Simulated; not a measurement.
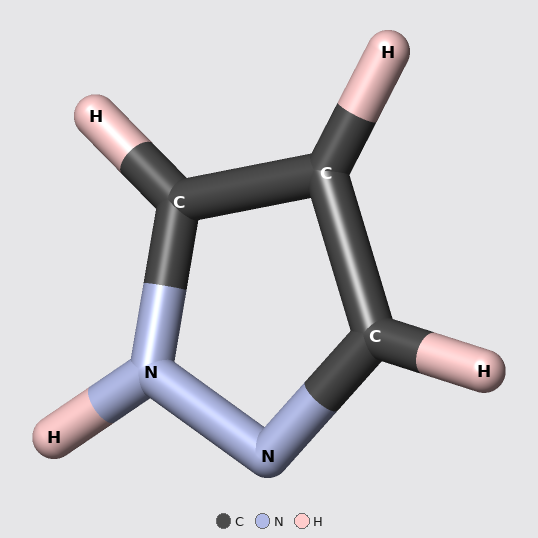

The structure as it stands in the input.

Input file:

```yaml
crystal:
  periodic: [false, false, false]
  atoms:
    - {symbol: C, position_ang: [0.293610, 0.948074, 0.191074]}
    - {symbol: C, position_ang: [1.132236, 0.041240, -0.480243]}
    - {symbol: N, position_ang: [0.559345, -1.142978, -0.623058]}
    - {symbol: N, position_ang: [-0.635590, -1.003916, -0.050978]}
    - {symbol: C, position_ang: [-0.846807, 0.227782, 0.452663]}
    - {symbol: H, position_ang: [0.489194, 1.975846, 0.447714]}
    - {symbol: H, position_ang: [2.128137, 0.202381, -0.864653]}
    - {symbol: H, position_ang: [-1.263632, -1.787544, -0.035996]}
    - {symbol: H, position_ang: [-1.768093, 0.492814, 0.946377]}
basis:
  gaussian: {orbitals: "6-31G*"}
hamiltonian: {xc: {name: PBE}, dispersion: d3bj}
md: {timestep: 1 fs, n_steps: 20, ensemble: nve, temperature: 500, initial_velocities: maxwell_boltzmann, seed: 734}
```

It was started with:

```sh
dft run in.yaml --threads 4 --pin off --events-out ev --progress --plain --max-ram 10444MiB
```

Output (its end):

```
mean field -6147.52471074 eV, -225.9173661777 hartree, gradient 1.8e-5 eV, S^2 0.000000; 1 other end points of the search recorded, 0 dependent functions left out
the calculation of the forces begins
reference -6147.52473202 eV, -225.9173669598 hartree; 18, 18 occupied and 65, 65 virtual orbitals, 1021 factors
md step    20: t =    20.00 fs  T =   197.9 K  F+E_penalty+E_count = -6147.70836895 eV  E_kin = 0.179067 eV  conserved = -6147.52930229 eV  (52 SCF iters, 3 dispersion substeps)
Total energy: -6147.70839023 eV, -225.9241162745 hartree
Atom 0 at     0.318876     0.981527     0.198345 Å, force    -1.636617    -1.779354     0.010408 eV/Å
Atom 1 at     1.143880     0.035817    -0.491902 Å, force    -0.365232     0.911008     0.593268 eV/Å
Atom 2 at     0.598598    -1.175629    -0.622001 Å, force    -1.116336     0.502744     0.104262 eV/Å
Atom 3 at    -0.703249    -1.009805    -0.082171 Å, force     3.765590     2.938874    -0.973281 eV/Å
Atom 4 at    -0.858443     0.241716     0.476856 Å, force    -0.216953    -0.172323    -0.039767 eV/Å
Atom 5 at     0.457721     2.018310     0.449415 Å, force     0.286128     0.406123    -0.005779 eV/Å
Atom 6 at     2.125217     0.308095    -0.860138 Å, force     0.371971    -0.450855    -0.255903 eV/Å
Atom 7 at    -1.073239    -1.872577     0.109479 Å, force    -1.921961    -2.483697     0.885326 eV/Å
Atom 8 at    -1.830521     0.465169     0.977451 Å, force     0.833410     0.127480    -0.318534 eV/Å
Dipole moment:    -0.325613     0.128345     0.268085 e Å
```

The calculation finished and met its thresholds.

Timing: the run behind this (9 atoms in its input) needed 17 s of wall time on 4 threads of Intel Xeon Platinum 8175M. The host was shared, so the time is rough. The program was a development build.
